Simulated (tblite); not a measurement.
## C₄H₄B (charge −1): frequency calculation

The run: frequency calculation of C₄H₄B, charge −1. Method and program: GFN2-xTB harmonic vibrations, gas phase (tblite 0.8.0).

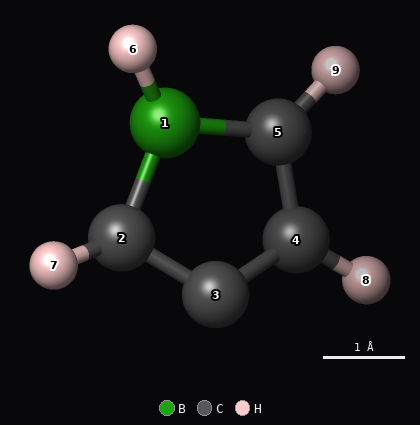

The structure as given in the input (ball-and-stick view, seen at a tilt; atoms are numbered from 1 in the order of the input). Bond lengths as drawn: B–C 1.53 to 1.55 Å, B–H 1.20 Å, C–C 1.36 to 1.46 Å and C–H 1.09 to 1.10 Å.

### Key numbers

| quantity | value |
| --- | --- |
| outcome | converged |
| total energy | −322.6041 eV |
| zero-point energy | 37.5980 kcal/mol |
| hardware | 1 CPU thread, shared host |
| peak memory | 0.65 GiB |

### Input
```
{"job": {"kind": "ir", "xc": "GFN2-xTB", "basis": "xTB"}, "charge": -1, "multiplicity": 1}
B     -0.071275     1.260004    -0.021986
C     -1.194981     0.286858    -0.371010
C     -0.651121    -0.877350     0.083704
C      0.801456    -0.879395    -0.006939
C      1.218409     0.405574     0.129976
H     -0.260796     2.352424     0.444207
H     -2.273247     0.477529    -0.329134
H      1.407979    -1.787644     0.018426
H      2.262450     0.692869     0.310976
```

The first line tells a small driver script what to run in tblite; the rest is the geometry in Å.

Command:
```bash
OMP_NUM_THREADS=1 python <driver script> task.json out
```

### What the program printed
```
mode    cm-1     km/mol
  1     354.3      2.79
  2     439.7     64.06
  3     534.9     23.64
  4     643.9     25.05
  5     710.7     79.57
  6     746.5     37.19
  7     788.4     10.67
  8     844.9      2.17
  9     874.2      6.75
 10     932.0     17.47
 11     979.0     81.70
 12    1093.9      3.14
 13    1106.1     14.22
 14    1175.5     32.58
 15    1310.5     18.49
 16    1439.0    115.52
 17    1474.5     58.34
 18    2288.3    632.35
 19    2816.2    432.14
 20    2853.5    543.62
 21    2894.8    261.49
ZPE 157.312  H(298)-E 171.315  G(298)-E 87.615 kJ/mol  S 280.73 J/(mol K)
```

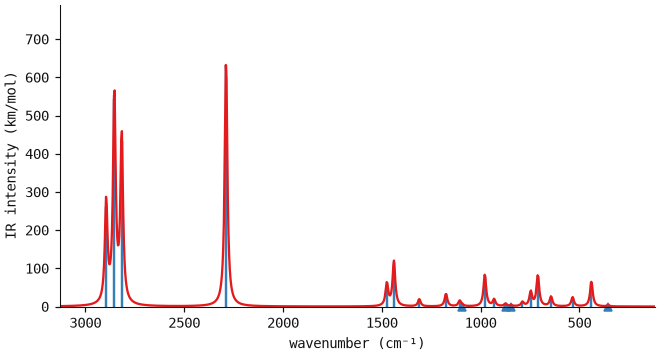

Harmonic infrared spectrum, unscaled: sticks (degenerate modes added up, dark ones marked on the axis) with a Lorentzian envelope of 16 cm⁻¹ full width, scaled to the tallest stick. 21 modes from 354 to 2895 cm⁻¹, none imaginary. The strongest line is at 2288 cm⁻¹ (632 km/mol).

Time and hardware: the GFN2-xTB harmonic vibrations run behind this (9 atoms in its input) took 0.27 s on one thread of Arm Neoverse N1. The machine was shared with other jobs, which can slow a run.
